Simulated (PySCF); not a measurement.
# Excited-state calculation of C4H3NO2

C4H3NO2, SMILES C=C(C#N)C(=O)O, computed with TDDFT PBE0/def2-SVPD, vertical, gas phase, core orbitals frozen in the response (PySCF 2.14.0).

The geometry comes from this level: GFN2-xTB, MD frame at 1000 fs, 600 K. It belongs to a series of runs on one base structure; here: MD frame at 1000 fs, 600 K.

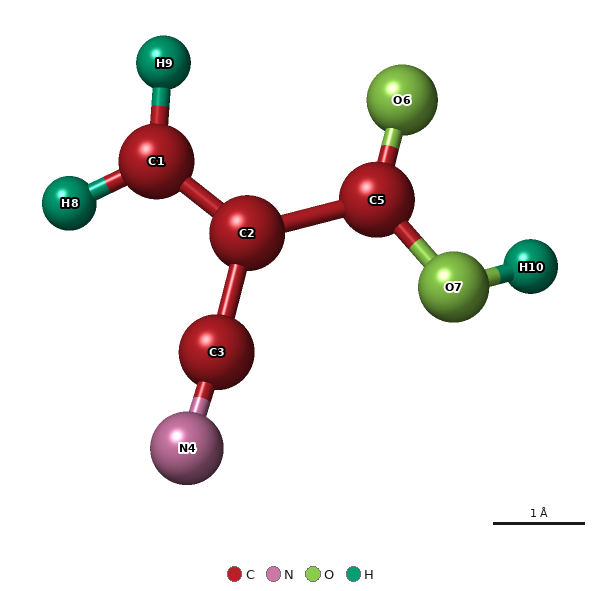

Figure 1. The structure (ball-and-stick view, seen at a tilt; atoms are numbered from 1 in the order of the input). Bond lengths as drawn: C–C 1.30 to 1.52 Å, C–H 1.08 to 1.09 Å, C–N 1.17 Å, C–O 1.20 to 1.32 Å and H–O 1.01 Å.

## Summary

```csv
quantity,value
outcome,converged
total energy,−358.733728 hartree
HOMO,−8.61 eV
LUMO,−2.68 eV
dipole moment,2.51 D
mean polarisability,59.13 a.u.
lowest excitation,4.69 eV
hardware,"1 CPU thread, shared host"
wall time,17 s
peak memory,0.71 GiB
```

## The input
```
{"job": {"kind": "uv", "xc": "PBE0", "basis": "def2-SVPD", "nstates": 5, "ntriplets": 0}, "charge": 0, "multiplicity": 1}
C     -1.864500     1.225500    -0.196000
C     -0.950600     0.814600     0.633400
C     -0.383600     1.799100     1.468600
N      0.108900     2.662000     2.094100
C     -0.717900    -0.663300     0.889800
O     -1.243900    -1.503100     0.217800
O      0.220900    -0.852700     1.797100
H     -2.323000     2.181400     0.008000
H     -2.242100     0.646600    -1.041900
H      0.122400    -1.818400     2.069000
```

The first line tells a small driver script what to run in PySCF; the rest is the geometry in Å.

Command:
```bash
OMP_NUM_THREADS=1 python <driver script> task.json out
```

## What the program printed
```
coarse grid: 9440 points
cycle   1  E = -358.4986991501  dE =  1.271e+00  |g| = 9.272e-01  |ddm| = 5.092e+00
cycle   2  E = -357.9519863137  dE =  5.467e-01  |g| = 1.903e+00  |ddm| = 3.993e+00
cycle   3  E = -358.6539031917  dE = -7.019e-01  |g| = 3.130e-01  |ddm| = 3.064e+00
cycle   4  E = -358.6720237453  dE = -1.812e-02  |g| = 9.898e-02  |ddm| = 5.470e-01
cycle   5  E = -358.6736938997  dE = -1.670e-03  |g| = 3.914e-02  |ddm| = 1.377e-01
cycle   6  E = -358.6739768522  dE = -2.830e-04  |g| = 1.424e-02  |ddm| = 5.834e-02
cycle   7  E = -358.6740191128  dE = -4.226e-05  |g| = 2.943e-03  |ddm| = 2.516e-02
cycle   8  E = -358.6740210373  dE = -1.924e-06  |g| = 6.604e-04  |ddm| = 6.713e-03
final grid: 94360 points
cycle   9  E = -358.7337084292  dE = -1.379e-05  |g| = 9.857e-03  |ddm| = 8.329e-02
cycle  10  E = -358.7336765526  dE =  3.188e-05  |g| = 1.634e-02  |ddm| = 3.526e-02
cycle  11  E = -358.7337267692  dE = -5.022e-05  |g| = 2.105e-03  |ddm| = 2.147e-02
cycle  12  E = -358.7337276059  dE = -8.367e-07  |g| = 4.145e-04  |ddm| = 2.824e-03
cycle  13  E = -358.7337276381  dE = -3.213e-08  |g| = 1.457e-04  |ddm| = 8.437e-04
cycle  14  E = -358.7337276412  dE = -3.150e-09  |g| = 9.135e-05  |ddm| = 3.162e-04
cycle  15  E = -358.7337276430  dE = -1.784e-09  |g| = 1.634e-05  |ddm| = 1.291e-04
cycle  16  E = -358.7337276430  dE = -5.662e-11  |g| = 5.271e-06  |ddm| = 3.216e-05
```

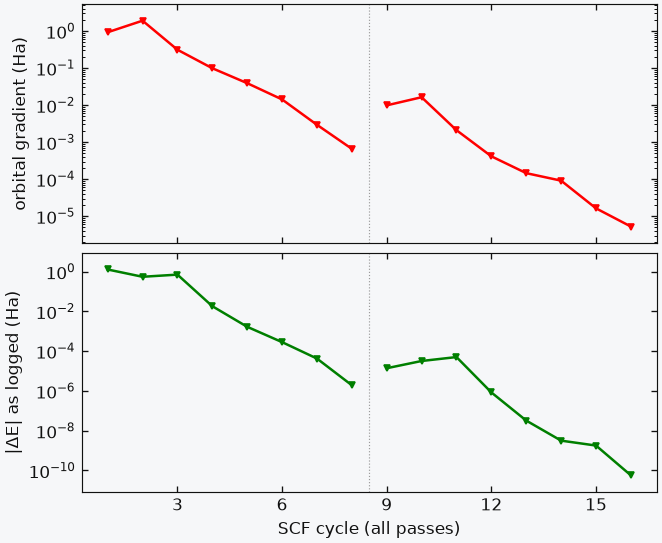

Figure 2. Convergence of the self-consistent field: orbital gradient and size of the energy change against the SCF cycle. The dotted line marks the change from a coarse to the final integration grid. The first 8 cycles use a coarse grid, the final grid takes over at cycle 9, and the field converges after 16 cycles in all.

```
converged SCF energy = -358.7337276430

Static polarisability (au): isotropic 59.132, principal 36.614 64.699 76.084

Singlet excitations
state   eV       nm        f      main configurations
  1   4.6886    264.4   0.00116   H-1->L 0.95
  2   5.2789    234.9   0.10025   H->L 0.89
  3   5.8603    211.6   0.01448   H-2->L 0.85
  4   6.5087    190.5   0.03117   H-3->L 0.83
  5   6.7212    184.5   0.00931   H-4->L 0.74, H-3->L 0.11, H-1->L+1 0.09
```

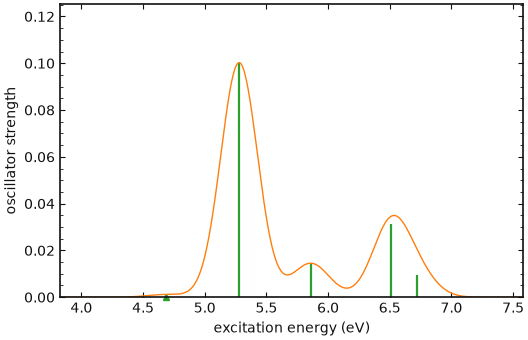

Figure 3. Computed excitations as sticks (degenerate states added up, dark ones marked on the axis), with a Gaussian envelope of 0.35 eV full width at half maximum, scaled to the tallest. Of the 5 states the lowest lies at 4.69 eV (f = 0.001); the strongest line is at 5.28 eV, or 235 nm (f = 0.100).

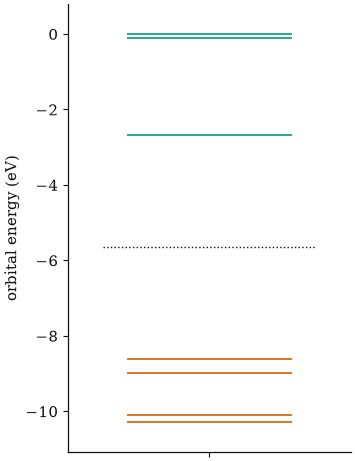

Figure 4. Orbital energies near the frontier; the dotted line parts filled from empty levels, and levels within 0.02 eV of each other stand side by side. Highest filled −8.61 eV, lowest empty −2.68 eV, 5.93 eV apart.

Hardware used: one thread of Intel Xeon Platinum 8488C. The machine was shared with other jobs.
